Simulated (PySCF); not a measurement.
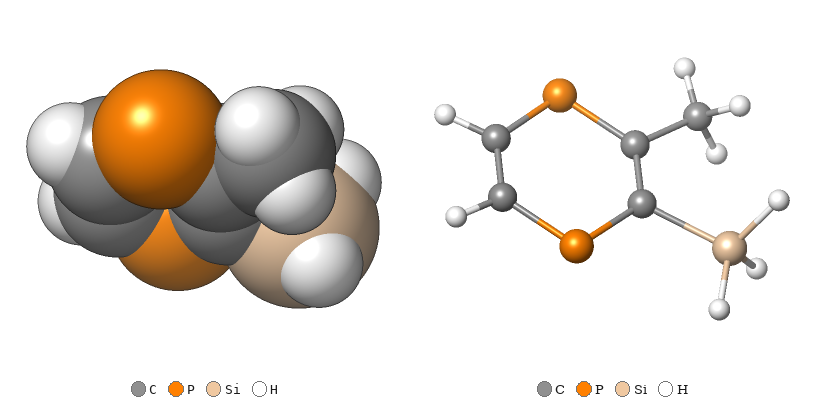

The same structure drawn twice, from different directions.

The computed structure is the end point of a GFN2-xTB optimisation. No frequency run is at hand to confirm it as a minimum.

Description:

It has 16 atoms: 5 carbon, 8 hydrogen, 2 phosphorus and 1 silicon (C₅H₈P₂Si). Its SMILES string is `Cc1pccpc1[SiH3]`. Independent rings (smallest set): 1 of 6 members, 1 of them aromatic. Among its groups: Si–H bond. Coordination: 1 C tetrahedral; 4 C trigonal planar; 2 P bent; 1 Si tetrahedral.

The TDDFT B3LYP/def2-SVPD run behind this (16 atoms in its input) needed 2.5 min (wall time) on one thread (processor not recorded).
